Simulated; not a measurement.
# Work function of Sr(100) under Te

PBE in the unnamed code; the work function is that of the covered face.

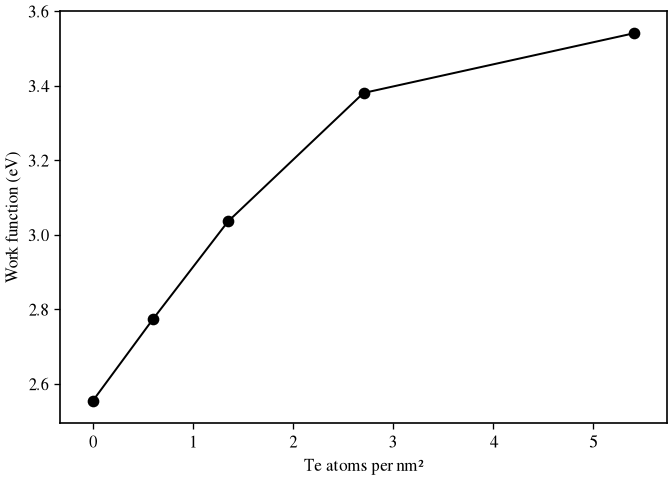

The clean face has 2.55 eV. With Te the work function rises to 3.54 eV at 5.4 per nm², the densest layer that was run. Te was placed in hollows in every run. Whether layers this dense form on the real surface, or with other sites, isn't tested.

| Te per nm² | work function (eV) |
| --- | --- |
| 0.00 | 2.55 |
| 0.60 | 2.77 |
| 1.35 | 3.04 |
| 2.71 | 3.38 |
| 5.41 | 3.54 |

Unless a measurement is named, the values are calculated.

Wall times in the study that this comes from, which may hold more runs than are used here (unnamed code, PBE, cutoff 420 eV), all on 4 threads of Arm Neoverse V2, shared host:

| run | formula | atoms | k-mesh | wall time |
| --- | --- | --- | --- | --- |
| relaxation of atoms | Sr | 4 | 7×7×1 | 8.9 s |
| relaxation of atoms | Sr36Te | 37 | 3×3×1 | 12 min |
| relaxation of atoms and DOS | Sr16Te | 17 | 4×4×1 | 3.3 min |
| relaxation of atoms and DOS | Sr8Te | 18 | 4×4×1 | 3.6 min |
| relaxation of atoms | Sr4Te | 5 | 7×7×1 | 42 s |
